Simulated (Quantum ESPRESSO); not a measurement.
# CdTe: band edges, effective masses and transport, part 4 of 6

Wanted: the gap, valleys, effective masses and constant-relaxation-time transport of CdTe.

Quantum ESPRESSO 7.5; DFT PBEsol, scalar-relativistic, plane waves, GBRV ultrasoft pseudopotentials.

So far, gap on the ground-state mesh (eV): step 2 (a first look on a coarse mesh) 0.648; step 3 (relaxing cell and atoms, occupations fixed, SCF threshold …) 0.630. The relaxed cell has a = 6.495 Å (conventional setting).

### 5. Band mesh and path

A mesh of 18×18×18 points at fixed density shows where the extrema lie and feeds the interpolation.

Contents of nscf.in:

```
&control
  verbosity = 'high'
   calculation = 'nscf'
   prefix = 'x'
   outdir = './tmp'
   pseudo_dir = './pseudo'
/
&system
  nbnd = 17
   ibrav = 0
   nat = 2
   ntyp = 2
   ecutwfc = 40.0
   ecutrho = 240.0
   occupations = 'fixed'
/
&electrons
  diago_full_acc = .true.
  diago_thr_init = 1.0d-9
   conv_thr = 1.0d-12
   mixing_beta = 0.7
   electron_maxstep = 100
/
ATOMIC_SPECIES
 Cd    112.4140  Cd.upf
 Te    127.6000  Te.upf
CELL_PARAMETERS angstrom
     0.000000000    3.247700424    3.247700424
     3.247700424    0.000000000    3.247700424
     3.247700424    3.247700424    0.000000000
ATOMIC_POSITIONS crystal
 Cd     0.000000000   0.000000000   0.000000000
 Te     0.250000000   0.250000000   0.250000000
K_POINTS automatic
 18 18 18 0 0 0
```

Command:

```console
OMP_NUM_THREADS=1 mpirun -n 4 pw.x -nk 4 -in nscf.in > nscf.out
```

The program printed:

```text
[banner, memory and clock lines left out]
Program PWSCF v.7.5

     Atomic positions and unit cell read from directory:
     ./tmp/x.save/

     Message from routine setup:
     using ibrav=0 with symmetry is DISCOURAGED, use correct ibrav instead

     G-vector sticks info

     bravais-lattice index     =            0
     lattice parameter (alat)  =       8.6794  a.u.
     unit-cell volume          =     462.3326 (a.u.)^3
     number of atoms/cell      =            2
     number of atomic types    =            2
     number of electrons       =        18.00
     number of Kohn-Sham states=           17
     kinetic-energy cutoff     =      40.0000  Ry
     charge density cutoff     =     240.0000  Ry
     Exchange-correlation= SLA  PW   PSX  PSC
                           (   1   4  10   8   0   0   0)

     celldm(1)=   8.679402  celldm(2)=   0.000000  celldm(3)=   0.000000
     celldm(4)=   0.000000  celldm(5)=   0.000000  celldm(6)=   0.000000

     crystal axes: (cart. coord. in units of alat)
               a(1) = (   0.000000   0.707107   0.707107 )
               a(2) = (   0.707107   0.000000   0.707107 )
               a(3) = (   0.707107   0.707107   0.000000 )

     reciprocal axes: (cart. coord. in units 2 pi/alat)
               b(1) = ( -0.707107  0.707107  0.707107 )
               b(2) = (  0.707107 -0.707107  0.707107 )
               b(3) = (  0.707107  0.707107 -0.707107 )

     PseudoPot. # 1 for Cd read from file:
     ./pseudo/Cd.upf
     Pseudo is Ultrasoft + core correction, Zval = 12.0
     Using radial grid of  889 points,  6 beta functions with:
                l(1) =   0
                l(2) =   0
                l(3) =   1
                l(4) =   1
                l(5) =   2
                l(6) =   2
     Q(r) pseudized with  6 coefficients,  rinner =    1.000   1.000   1.000
                                                       1.000   1.000

     PseudoPot. # 2 for Te read from file:
     ./pseudo/Te.upf
     Pseudo is Ultrasoft + core correction, Zval =  6.0
     Using radial grid of  891 points,  5 beta functions with:
                l(1) =   0
                l(2) =   0
                l(3) =   1
                l(4) =   1
                l(5) =   2
     Q(r) pseudized with  6 coefficients,  rinner =    1.800   1.800   1.800
                                                       1.800   1.800

     atomic species   valence    mass     pseudopotential
     Cd               12.00   112.41400     Cd( 1.00)
     Te                6.00   127.60000     Te( 1.00)

     24 Sym. Ops. (no inversion) found

   Cartesian axes

     site n.     atom                  positions (alat units)
         1        Cd     tau(   1) = (   0.0000000   0.0000000   0.0000000  )
         2        Te     tau(   2) = (   0.3535534   0.3535534   0.3535534  )

   Crystallographic axes

     site n.     atom                  positions (cryst. coord.)
         1        Cd     tau(   1) = (  0.0000000  0.0000000  0.0000000  )
         2        Te     tau(   2) = (  0.2500000  0.2500000  0.2500000  )

     number of k points=   195
                       cart. coord. in units 2pi/alat
        k(    1) = (   0.0000000   0.0000000   0.0000000), wk =   0.0003429
        k(    2) = (   0.0392837   0.0392837  -0.0392837), wk =   0.0027435
        k(    3) = (   0.0785674   0.0785674  -0.0785674), wk =   0.0027435
        k(    4) = (   0.1178511   0.1178511  -0.1178511), wk =   0.0027435
        k(    5) = (   0.1571348   0.1571348  -0.1571348), wk =   0.0027435
        k(    6) = (   0.1964186   0.1964186  -0.1964186), wk =   0.0027435
        [...]

                       cryst. coord.
        k(    1) = (   0.0000000   0.0000000   0.0000000), wk =   0.0003429
        k(    2) = (  -0.0000000  -0.0000000   0.0555556), wk =   0.0027435
        k(    3) = (  -0.0000000  -0.0000000   0.1111111), wk =   0.0027435
        k(    4) = (   0.0000000   0.0000000   0.1666667), wk =   0.0027435
        k(    5) = (  -0.0000000  -0.0000000   0.2222222), wk =   0.0027435
        k(    6) = (  -0.0000000  -0.0000000   0.2777778), wk =   0.0027435
        [...]

     Dense  grid:    29003 G-vectors     FFT dimensions: (  45,  45,  45)

     Smooth grid:    15665 G-vectors     FFT dimensions: (  36,  36,  36)

     Dynamical RAM for                 wfc:       0.51 MB

     Dynamical RAM for     wfc (w. buffer):       0.51 MB

     Dynamical RAM for           str. fact:       0.89 MB

     Dynamical RAM for           local pot:       0.00 MB

     Dynamical RAM for          nlocal pot:       0.93 MB

     Dynamical RAM for                qrad:       2.49 MB

     Dynamical RAM for          rho,v,vnew:       3.41 MB

     Dynamical RAM for           G-vectors:       1.78 MB

     Dynamical RAM for          h,s,v(r/c):       0.05 MB

     Dynamical RAM for          <psi|beta>:       0.01 MB

     Dynamical RAM for                 psi:       1.02 MB

     Dynamical RAM for                hpsi:       1.02 MB

     Dynamical RAM for                spsi:       1.02 MB

     Dynamical RAM for      wfcinit/wfcrot:       1.03 MB

     Dynamical RAM for           addusdens:      21.02 MB

     The potential is recalculated from file :
     ./tmp/x.save/charge-density

     negative rho (up, down):  2.240E-02 0.000E+00
     Starting wfcs are   13 randomized atomic wfcs +    4 random wfcs

     Band Structure Calculation
     Davidson diagonalization with overlap

     Computing kpt #:     1  of    49 on this pool

     Computing kpt #:     2  of    49 on this pool

     Computing kpt #:     3  of    49 on this pool

     Computing kpt #:     4  of    49 on this pool

     Computing kpt #:     5  of    49 on this pool

     Computing kpt #:     6  of    49 on this pool

     Computing kpt #:     7  of    49 on this pool

     Computing kpt #:     8  of    49 on this pool

     Computing kpt #:     9  of    49 on this pool

     Computing kpt #:    10  of    49 on this pool

     Computing kpt #:    11  of    49 on this pool

     Computing kpt #:    12  of    49 on this pool

     Computing kpt #:    13  of    49 on this pool

     Computing kpt #:    14  of    49 on this pool

     Computing kpt #:    15  of    49 on this pool

     Computing kpt #:    16  of    49 on this pool

[...]
Computing kpt #:    42  of    49 on this pool

     Computing kpt #:    43  of    49 on this pool

     Computing kpt #:    44  of    49 on this pool

     Computing kpt #:    45  of    49 on this pool

     Computing kpt #:    46  of    49 on this pool

     Computing kpt #:    47  of    49 on this pool

     Computing kpt #:    48  of    49 on this pool

     Computing kpt #:    49  of    49 on this pool

     ethr =  1.00E-09,  avg # of iterations = 48.3

     End of band structure calculation

          k = 0.0000 0.0000 0.0000 (  1989 PWs)   bands (ev):

    -6.2496  -3.2606  -3.2606  -3.2606  -3.0005  -3.0005   4.9479   4.9479
     4.9479   5.5777   9.4500   9.4500   9.4500  12.4325  14.3387  14.3387
    15.1686

          k = 0.0393 0.0393-0.0393 (  1959 PWs)   bands (ev):

    -6.2375  -3.2581  -3.2581  -3.2520  -3.0006  -3.0006   4.5216   4.9182
     4.9182   5.9411   9.4200   9.4980   9.4980  12.6194  14.0665  14.0665
    15.0059

          k = 0.0786 0.0786-0.0786 (  1983 PWs)   bands (ev):

    -6.2024  -3.2516  -3.2516  -3.2259  -3.0010  -3.0010   3.8607   4.8356
     4.8356   6.3958   9.4095   9.6278   9.6278  13.0725  13.6876  13.6876
    14.7310

          k = 0.1179 0.1179-0.1179 (  1976 PWs)   bands (ev):

    -6.1484  -3.2418  -3.2418  -3.1795  -3.0010  -3.0010   3.1767   4.7170
     4.7170   6.6962   9.5595   9.7993   9.7993  13.4259  13.4259  13.4297
    14.7759

     [... levels at further points cut ...]
          k =-0.7071 0.3143-0.0000 (  1970 PWs)   bands (ev):

    -5.7195  -3.1361  -3.1292  -3.0321  -2.9927  -2.4459   0.7294   2.6277
     2.7343   9.0312   9.3330  10.6550  11.2308  14.5725  16.1107  16.2873
    16.4655

     highest occupied, lowest unoccupied level (ev):     4.9479    5.5777

     XML data file, pseudopotentials, collected wavefunctions
```

Elapsed: 36 s, on 4 MPI ranks of Arm Neoverse V1, shared host; peak memory 0.08 GiB; 2.4 min of CPU time.

This step gave:

| Property | Result |
| --- | --- |
| gap on the band mesh | 0.6297 eV |

### 6. Bands along a path

The levels are followed along a path through the zone.

A path through the symmetry points, for the eye.

bands.in, as its differences from nscf.in of step 5:

```diff
@@ -2,3 +2,3 @@
   verbosity = 'high'
-   calculation = 'nscf'
+   calculation = 'bands'
    prefix = 'x'
@@ -33,3 +33,12 @@
  Te     0.250000000   0.250000000   0.250000000
-K_POINTS automatic
- 18 18 18 0 0 0
+K_POINTS crystal
+ 50
+   0.000000000  0.000000000  0.000000000 1
+  -0.062500000 -0.062500000  0.000000000 1
+  -0.125000000 -0.125000000  0.000000000 1
+  -0.187500000 -0.187500000  0.000000000 1
+  -0.250000000 -0.250000000  0.000000000 1
+  -0.312500000 -0.312500000  0.000000000 1
+  -0.375000000 -0.375000000  0.000000000 1
+  -0.437500000 -0.437500000  0.000000000 1
+      [... 42 more points cut here ...]
```

Command:

```console
OMP_NUM_THREADS=1 mpirun -n 4 pw.x -nk 4 -in bands.in > bands.out
```

The program printed:

```text
[banner, memory and clock lines left out]
Program PWSCF v.7.5

     Atomic positions and unit cell read from directory:
     ./tmp/x.save/

     Message from routine setup:
     using ibrav=0 with symmetry is DISCOURAGED, use correct ibrav instead

     G-vector sticks info

     bravais-lattice index     =            0
     lattice parameter (alat)  =       8.6794  a.u.
     unit-cell volume          =     462.3326 (a.u.)^3
     number of atoms/cell      =            2
     number of atomic types    =            2
     number of electrons       =        18.00
     number of Kohn-Sham states=           17
     kinetic-energy cutoff     =      40.0000  Ry
     charge density cutoff     =     240.0000  Ry
     Exchange-correlation= SLA  PW   PSX  PSC
                           (   1   4  10   8   0   0   0)

     celldm(1)=   8.679402  celldm(2)=   0.000000  celldm(3)=   0.000000
     celldm(4)=   0.000000  celldm(5)=   0.000000  celldm(6)=   0.000000

     crystal axes: (cart. coord. in units of alat)
               a(1) = (   0.000000   0.707107   0.707107 )
               a(2) = (   0.707107   0.000000   0.707107 )
               a(3) = (   0.707107   0.707107   0.000000 )

     reciprocal axes: (cart. coord. in units 2 pi/alat)
               b(1) = ( -0.707107  0.707107  0.707107 )
               b(2) = (  0.707107 -0.707107  0.707107 )
               b(3) = (  0.707107  0.707107 -0.707107 )

     PseudoPot. # 1 for Cd read from file:
     ./pseudo/Cd.upf
     Pseudo is Ultrasoft + core correction, Zval = 12.0
     Using radial grid of  889 points,  6 beta functions with:
                l(1) =   0
                l(2) =   0
                l(3) =   1
                l(4) =   1
                l(5) =   2
                l(6) =   2
     Q(r) pseudized with  6 coefficients,  rinner =    1.000   1.000   1.000
                                                       1.000   1.000

     PseudoPot. # 2 for Te read from file:
     ./pseudo/Te.upf
     Pseudo is Ultrasoft + core correction, Zval =  6.0
     Using radial grid of  891 points,  5 beta functions with:
                l(1) =   0
                l(2) =   0
                l(3) =   1
                l(4) =   1
                l(5) =   2
     Q(r) pseudized with  6 coefficients,  rinner =    1.800   1.800   1.800
                                                       1.800   1.800

     atomic species   valence    mass     pseudopotential
     Cd               12.00   112.41400     Cd( 1.00)
     Te                6.00   127.60000     Te( 1.00)

     24 Sym. Ops. (no inversion) found

   Cartesian axes

     site n.     atom                  positions (alat units)
         1        Cd     tau(   1) = (   0.0000000   0.0000000   0.0000000  )
         2        Te     tau(   2) = (   0.3535534   0.3535534   0.3535534  )

   Crystallographic axes

     site n.     atom                  positions (cryst. coord.)
         1        Cd     tau(   1) = (  0.0000000  0.0000000  0.0000000  )
         2        Te     tau(   2) = (  0.2500000  0.2500000  0.2500000  )

     number of k points=    50
                       cart. coord. in units 2pi/alat
        k(    1) = (   0.0000000   0.0000000   0.0000000), wk =   0.0400000
        k(    2) = (   0.0000000   0.0000000  -0.0883883), wk =   0.0400000
        k(    3) = (   0.0000000   0.0000000  -0.1767767), wk =   0.0400000
        k(    4) = (  -0.0000000   0.0000000  -0.2651650), wk =   0.0400000
        k(    5) = (   0.0000000   0.0000000  -0.3535534), wk =   0.0400000
        k(    6) = (   0.0000000  -0.0000000  -0.4419417), wk =   0.0400000
        [...]

                       cryst. coord.
        k(    1) = (   0.0000000   0.0000000   0.0000000), wk =   0.0400000
        k(    2) = (  -0.0625000  -0.0625000   0.0000000), wk =   0.0400000
        k(    3) = (  -0.1250000  -0.1250000   0.0000000), wk =   0.0400000
        k(    4) = (  -0.1875000  -0.1875000   0.0000000), wk =   0.0400000
        k(    5) = (  -0.2500000  -0.2500000   0.0000000), wk =   0.0400000
        k(    6) = (  -0.3125000  -0.3125000   0.0000000), wk =   0.0400000
        [...]

     Dense  grid:    29003 G-vectors     FFT dimensions: (  45,  45,  45)

     Smooth grid:    15665 G-vectors     FFT dimensions: (  36,  36,  36)

     Dynamical RAM for                 wfc:       0.51 MB

     Dynamical RAM for     wfc (w. buffer):       0.51 MB

     Dynamical RAM for           str. fact:       0.89 MB

     Dynamical RAM for           local pot:       0.00 MB

     Dynamical RAM for          nlocal pot:       0.93 MB

     Dynamical RAM for                qrad:       2.49 MB

     Dynamical RAM for          rho,v,vnew:       3.41 MB

     Dynamical RAM for           G-vectors:       1.78 MB

     Dynamical RAM for          h,s,v(r/c):       0.05 MB

     Dynamical RAM for          <psi|beta>:       0.01 MB

     Dynamical RAM for                 psi:       1.02 MB

     Dynamical RAM for                hpsi:       1.02 MB

     Dynamical RAM for                spsi:       1.02 MB

     Dynamical RAM for      wfcinit/wfcrot:       1.03 MB

     Dynamical RAM for           addusdens:      21.02 MB

     The potential is recalculated from file :
     ./tmp/x.save/charge-density

     negative rho (up, down):  2.240E-02 0.000E+00
     Starting wfcs are   13 randomized atomic wfcs +    4 random wfcs

     Band Structure Calculation
     Davidson diagonalization with overlap

     Computing kpt #:     1  of    13 on this pool

     Computing kpt #:     2  of    13 on this pool

     Computing kpt #:     3  of    13 on this pool

     Computing kpt #:     4  of    13 on this pool

     Computing kpt #:     5  of    13 on this pool

     Computing kpt #:     6  of    13 on this pool

     Computing kpt #:     7  of    13 on this pool

     Computing kpt #:     8  of    13 on this pool

     Computing kpt #:     9  of    13 on this pool

     Computing kpt #:    10  of    13 on this pool

     Computing kpt #:    11  of    13 on this pool

     Computing kpt #:    12  of    13 on this pool

     Computing kpt #:    13  of    13 on this pool

     ethr =  1.00E-09,  avg # of iterations = 51.3

     End of band structure calculation

          k = 0.0000 0.0000 0.0000 (  1989 PWs)   bands (ev):

    -6.2496  -3.2606  -3.2606  -3.2606  -3.0005  -3.0005   4.9479   4.9479
     4.9479   5.5777   9.4500   9.4500   9.4500  12.4325  14.3387  14.3387
    15.1686

          k = 0.0000 0.0000-0.0884 (  1969 PWs)   bands (ev):

    -6.2292  -3.2548  -3.2548  -3.2496  -3.0025  -2.9991   4.4014   4.8419
     4.8419   6.1372   9.2545   9.6053   9.6053  12.7358  13.5969  14.3732
    15.2787

          k = 0.0000 0.0000-0.1768 (  1989 PWs)   bands (ev):

    -6.1708  -3.2386  -3.2386  -3.2161  -3.0071  -2.9950   3.6571   4.5682
     4.5682   6.8958   8.8351  10.0273  10.0273  12.5888  13.5580  14.4760
    15.6080

          k =-0.0000 0.0000-0.2652 (  1984 PWs)   bands (ev):

    -6.0833  -3.2134  -3.2134  -3.1601  -3.0084  -2.9889   2.9322   4.2141
     4.2141   7.5412   8.4069  10.6309  10.6309  11.9002  14.5602  14.6442
    16.1529

     [... levels at further points cut ...]
          k = 0.0000 0.0000-0.7071 (  1964 PWs)   bands (ev):

    -5.7180  -3.1056  -3.0948  -3.0948  -2.9627  -2.5290   0.6169   3.0740
     3.0740   7.4280   7.5108  13.6194  14.0668  14.0668  15.7566  16.5762
    16.5762

     XML data file, pseudopotentials, collected wavefunctions
```

Wall time 10 s (4 MPI ranks); peak memory 0.08 GiB; 41 s of CPU time.

Electronic bands along the path, in eV, zero at the Fermi or highest occupied level of the dense run; v1 is the highest filled band, c1 the lowest empty one:

```
    point     v3     v2     v1    c1    c2    c3    c4
        Γ   0.00   0.00   0.00  0.63  4.50  4.50  4.50
        X  -4.33  -1.87  -1.87  2.48  2.56  8.67  9.12
        U  -4.24  -2.57  -1.55  2.79  4.41  7.24  7.41
jump to K  -4.24  -2.57  -1.55  2.79  4.41  7.24  7.41
        Γ   0.00   0.00   0.00  0.63  4.50  4.50  4.50
        L  -4.45  -0.78  -0.78  1.70  5.10  5.10  6.98
        W  -4.21  -2.33  -2.22  4.17  4.57  5.50  6.19
        X  -4.33  -1.87  -1.87  2.48  2.56  8.67  9.12
```

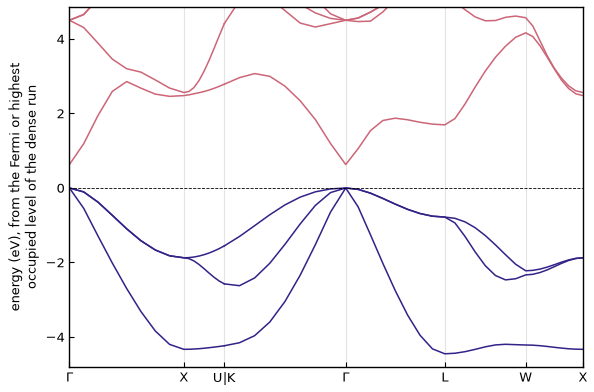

Electronic bands along the path; lines of filled and empty bands in two colours.

On this path the gap is direct, 0.63 eV, with the valence top at Γ and the conduction bottom at Γ.

(Continued in part 5 of 6.)

[Launcher and loader lines and one remark on files are left out of these logs.]

[Logs are printed without paths, hosts, clocks, repeated set-up lines and the standing remarks that a program may print on its own settings, such as how far it seeks lower states.]

[Hosts, paths, dates, database ids (printed as entryN), source tags and the programs' standing remarks are cut or masked in the printed files.]
